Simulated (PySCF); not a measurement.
**Frequency calculation of C2H5BF2**

System: C2H5BF2.
Method: RKS PBE0-D4/def2-TZVP, density fitting (PySCF 2.14.0).

The geometry is the product side of a reaction. The reaction was set up to form B1–C5 and H2–C6 and to break B1–H2 (atoms counted from 1 in the order of the input); sticks are drawn by distance alone. The geometry comes from this level: PBE0-D4/def2-TZVP.

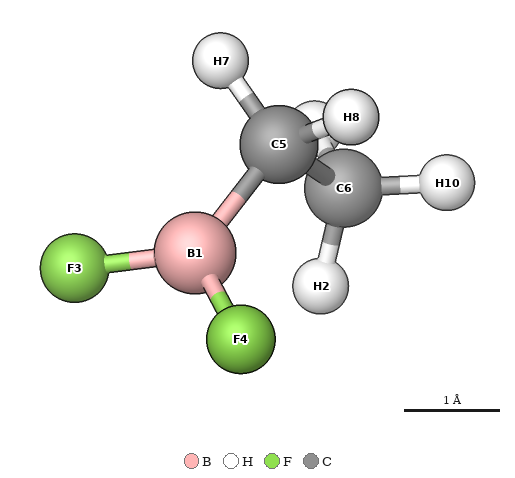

The structure as given in the input (ball-and-stick view, seen at a tilt; atoms are numbered from 1 in the order of the input).

**The input**
```python
import json, numpy as np
from pyscf import gto, scf, dft, mp, cc
EV, BOHR = 27.211386245988, 0.529177210903
mol = gto.M(atom="""
B -0.394119 0.726741 -1.132667
H -1.130605 -0.927640 0.684969
F -0.580005 0.079340 -2.272738
F -1.163188 1.788403 -0.946214
C 0.613436 0.233186 -0.052640
C -0.074554 -0.764061 0.915509
H 1.466008 -0.246904 -0.537717
H 1.001180 1.087640 0.505398
H 0.409375 -1.740176 0.882132
H -0.029977 -0.407221 1.944592
""", basis="def2-tzvp", charge=0, spin=0, max_memory=8670, verbose=0)
def mean_field(mol, dm=None):
    mf = dft.RKS(mol, xc="pbe0").density_fit()
    mf.conv_tol = 1e-9; mf.grids.level = 4
    mf.kernel(dm0=dm)
    if not mf.converged: mf = mf.newton().run(mf.mo_coeff, mf.mo_occ)
    assert mf.converged
    return mf
def d4(mol):
    from pyscf.dispersion.dftd4 import DFTD4Dispersion
    real = gto.M(atom=[(mol.atom_pure_symbol(i), mol.atom_coord(i)) for i in range(10)], unit='B', charge=mol.charge, spin=None, basis='def2-svp', verbose=0)
    r = DFTD4Dispersion(real, xc="pbe0", atm=True).get_dispersion(grad=True); return r["energy"], r["gradient"]
def energy_and_gradient(mol, dm=None):
    mf = mean_field(mol, dm); e, g = d4(mol)
    return mf, (mf.e_tot + e) * EV, (mf.nuc_grad_method().kernel()[:10] + g) * EV / BOHR
out = {}
from pyscf.hessian import thermo
mf = mean_field(mol); n = mol.natm; h = mf.Hessian().kernel(); x0 = mol.atom_coords()
for i in range(n):
    for a in range(3):
        g = []
        for s in (1, -1):
            x = x0.copy(); x[i, a] += s * 0.005; g.append(d4(mol.set_geom_(x, unit='B', inplace=False))[1])
        h[i, :, a, :] += (g[0] - g[1]) / 0.01
for i in range(n): h[i, i] -= h[i].sum(0)  # translational sum rule: the analytic Hessian lacks the grid's response
w = thermo.harmonic_analysis(mol, h, imaginary_freq=False)['freq_wavenumber']; r = w[w > 0] * 1.239842e-4; T = [298.15, 498.15, 698.15, 898.15]
print("Vibrations: " + " ".join(f"{a:.2f}" for a in w) + f" cm⁻¹, zero-point energy {r.sum() / 2:.6f} eV")
A = [r.sum() / 2 + 8.617333e-5 * t * np.log(1 - np.exp(-r / 8.617333e-5 / t)).sum() for t in T]
out.update(energy=(mf.e_tot + d4(mol)[0]) * EV, converged=True, hessian=(h.transpose(0, 2, 1, 3).reshape(3 * n, -1) * EV / BOHR**2).round(5).tolist(), temperatures=T, free_energy=A)
out['s2'] = mf.spin_square()[0]; out['nelec'] = mol.nelec
print(f"Total energy {out['energy']:.6f} eV, <S^2> {out['s2']:.4f}")
json.dump(out, open("out.json", "w"), default=float)
```

Run as:
```bash
OMP_NUM_THREADS=4 python run.py
```

**What the program printed**
```
Vibrations: -229.57 -35.56 173.55 316.29 479.62 679.02 781.16 798.85 1000.32 1001.69 1052.73 1214.60 1233.23 1372.03 1412.28 1419.64 1470.81 1496.24 1504.51 3057.46 3076.58 3120.70 3122.14 3151.10 cm⁻¹, zero-point energy 2.041680 eV
Total energy -8263.958043 eV, <S^2> 0.0000
```

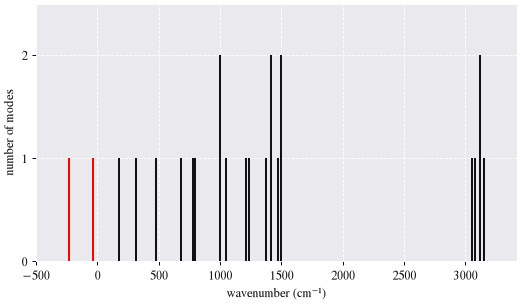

Harmonic vibrational wavenumbers from the force constants; neighbouring modes closer than 15 cm⁻¹ are counted in one stick, and imaginary ones are drawn at negative wavenumbers. 24 modes from 230i to 3151 cm⁻¹, 2 imaginary beyond 8i (230i, 36i cm⁻¹): not a minimum.

**Results in brief**

```json
{"quantity": "outcome", "value": "converged"}
{"quantity": "total energy", "value": "−8263.9580 eV"}
{"quantity": "hardware", "value": "4 threads of Intel Xeon @ 2.50GHz, 180 GiB of memory available, shared host"}
{"quantity": "wall time", "value": "9.8 min (CPU time 30 min)"}
{"quantity": "peak memory", "value": "2.6 GiB"}
```
